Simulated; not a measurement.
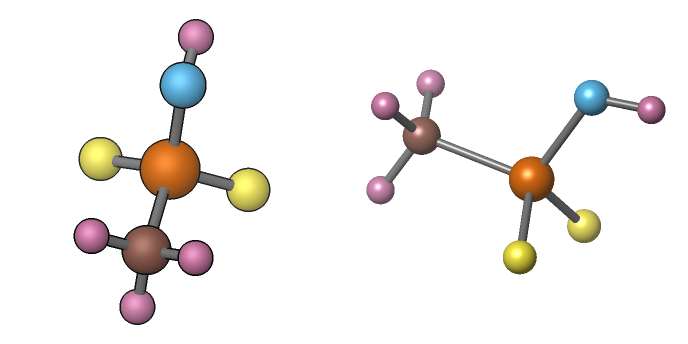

The same structure drawn twice, from different directions. Colours: silicon orange, oxygen blue, carbon brown, hydrogen pink, fluorine yellow.

The geometry was computed by an optimisation with PBE0-D4/def2-TZVP.

Identify the structure.

It has 9 atoms: 1 carbon, 4 hydrogen, 2 fluorine, 1 oxygen and 1 silicon (CH₄F₂OSi). The point group is Cs. Coordination: 1 Si tetrahedral; 1 O bent; 1 C tetrahedral.

More results for the same structure follow; atom numbers are the same in all pictures, views and colours differ.

## Shape

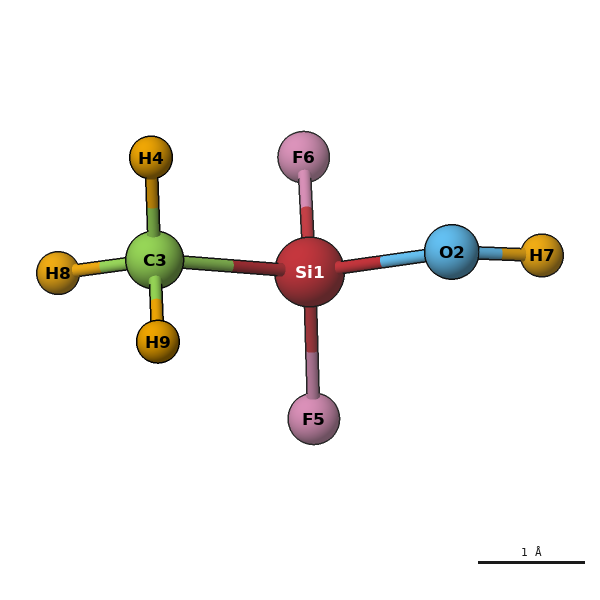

Numbered structure.

What are the angles O2–Si1–C3, O2–Si1–F5, C3–Si1–F5, F5–Si1–F6, Si1–O2–H7, Si1–C3–H8, Si1–C3–H4?

| angle | degrees |
| --- | --- |
| O2–Si1–C3 | 109.9 |
| O2–Si1–F5 | 110.0 |
| C3–Si1–F5 | 111.2 |
| F5–Si1–F6 | 104.6 |
| Si1–O2–H7 | 119.8 |
| Si1–C3–H8 | 110.6 |
| Si1–C3–H4 | 110.5 |

## Vibrations

Harmonic vibrations computed with RKS PBE0-D4/def2-TZVP at a stationary point of the same level.

> How many vibrational modes are there, and where do they lie?

21 modes: 126, 173, 222, 246, 333, 344, 366, 698, 771, 785, 803, 921, 951, 993, 1297, 1446, 1448, 3066, 3153, 3154, 3927 cm⁻¹.

## Dipole moment

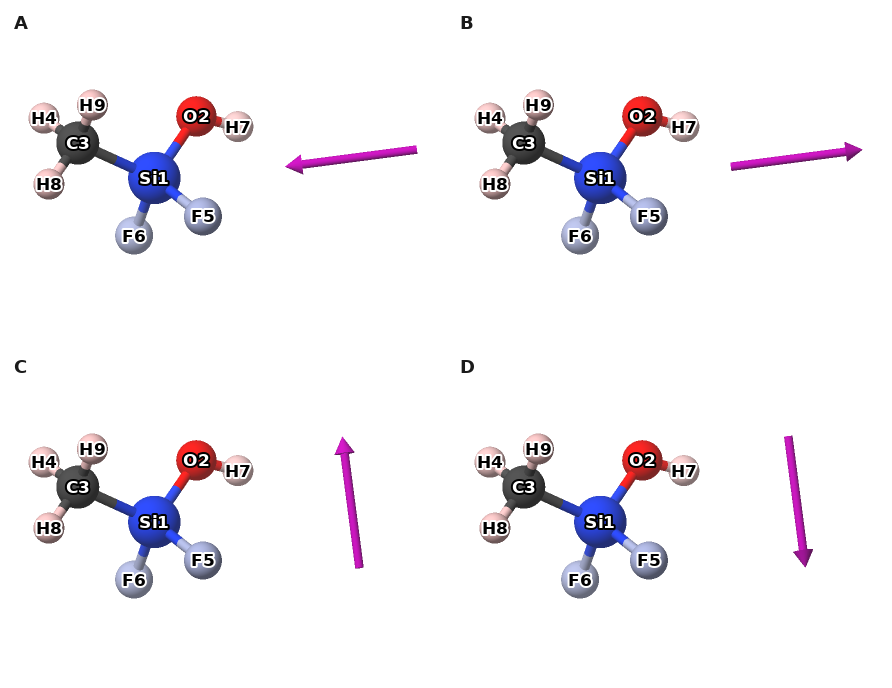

The same molecule four times, each with an arrow. Method: RKS PBE0-D4/def2-TZVP.

> Which arrow points along the dipole moment, from the negative to the positive end?

C. The dipole moment is 1.08 D; it points from the side of F5, F6 to the side of H4, H9 (the outermost atoms at the two ends).

## Thermal motion

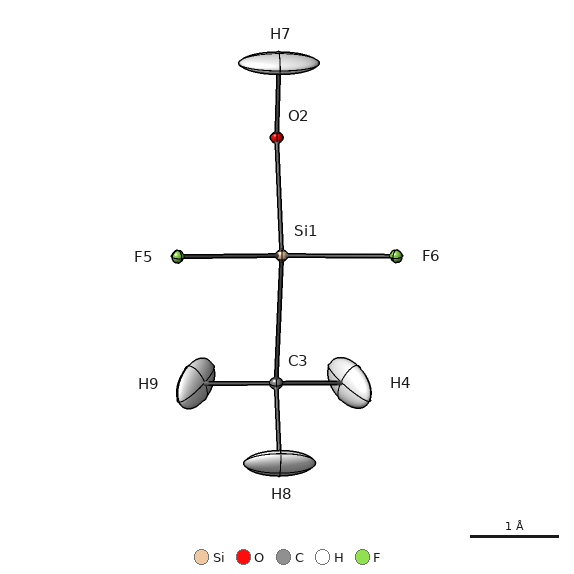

Displacement ellipsoids at the 50 % level, from the internal vibrations of the free molecule (harmonic, no overall translation or rotation; no half-axis is drawn under 0.075 Å). Vibrations computed with RKS PBE0-D4/def2-TZVP. Temperature: 100 K.

> Which atom moves most?

H7, with U_eq = 0.0397 Å².

> Does H7 move more along its bond or across it?

Across it: the root-mean-square amplitude is 0.076 Å along the bond and up to 0.299 Å across, since bending and torsion are softer than stretching.

Give the displacement parameters, one line for each set of equivalent atoms.

```tsv
atom	U_eq (Å²)	rms amplitudes (Å)
Si1	0.00073	0.026, 0.027, 0.028
O2	0.0016	0.036, 0.042, 0.043
C3	0.0019	0.042, 0.044, 0.045
H4, H9	0.0334	0.082, 0.151, 0.266
F5, F6	0.0015	0.034, 0.038, 0.044
H7	0.0397	0.075, 0.155, 0.299
H8	0.0334	0.082, 0.151, 0.266
```

Wall-clock times with 9 atoms in the input: PBE0-D4/def2-TZVP, 35 s; PBE0-D4/def2-TZVP vibrational analysis, 70 s. They ran on 4 threads of Arm Neoverse V2. Launch command: `dft run in.yaml --threads 4 --pin off --events-out ev --progress --plain --max-ram 9574MiB`. The times give a sense of scale, and aren't a controlled comparison. The hosts were shared, and the program was a development build.
